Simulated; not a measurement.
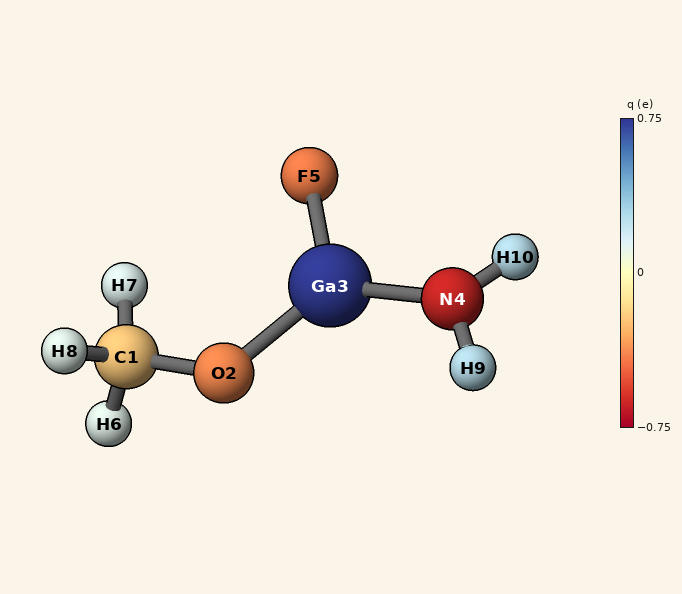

Atoms are coloured by their Mulliken charges. The geometry was computed by an optimisation with PBE0-D4/def2-TZVP. No frequency run is at hand to confirm it as a minimum. Properties computed with RKS PBE0-D4/def2-TZVP.

List the Mulliken charges.

```
atom  value (e)
  C1      −0.21
  O2      −0.38
 Ga3       0.73
  N4      −0.62
  F5      −0.40
  H6       0.12
  H7       0.13
  H8       0.12
  H9       0.25
 H10       0.25
```

Mulliken values depend strongly on the basis set and can even reverse the polarity of a bond.

Time and hardware: the PBE0-D4/def2-TZVP relaxation behind this took 27 s of wall time on one NVIDIA H100 GPU, with 2 threads of AMD EPYC 7R13. Shared host and GPU; development build.
